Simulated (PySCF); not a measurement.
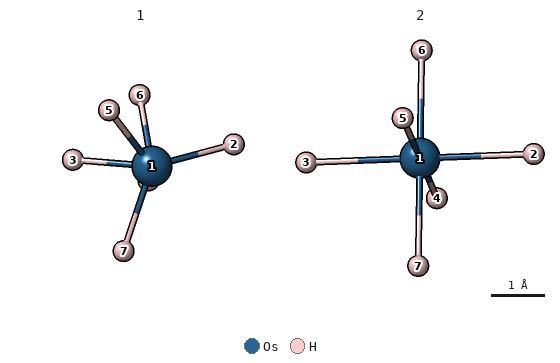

Two geometries of OsH6 (charge −4), drawn at one scale. One is the start of a relaxation, the other its converged end. The picture is a ball-and-stick view, seen from a free direction.

Method: PBE0-D3(BJ)/def2-SVP geometry optimisation, gas phase in PySCF 2.14.0, density-fitted response routines. 

### Which geometry has the lower energy?

Structure 1 is the relaxed one. The start comes from GFN2-xTB. Over 28 geometry steps the energy falls by 45.5 kcal/mol. Largest force component: 0.54 eV/Å at the start, 0.0063 eV/Å at the end. The largest moves after the best rigid fit, 0.89 Å, are those of H3, H4 and H6. Largest moves by element: H 0.89 Å, Os 0.48 Å. Near-neighbour distances that change, for instance: Os1–H3 2.173 → 1.620 Å, Os1–H2 2.173 → 1.697 Å. Among the angles between lasting bonds that change: H2–Os1–H3 179.9° → 134.1°, H2–Os1–H5 90.1° → 119.3°, H3–Os1–H4 89.8° → 66.4°.

Limits of the set-up: the basis has no diffuse functions, which an anion needs.

Timing: the PBE0-D3(BJ)/def2-SVP geometry optimisation behind this (7 atoms in its input) took 56 s (wall time) on one thread (processor not recorded).
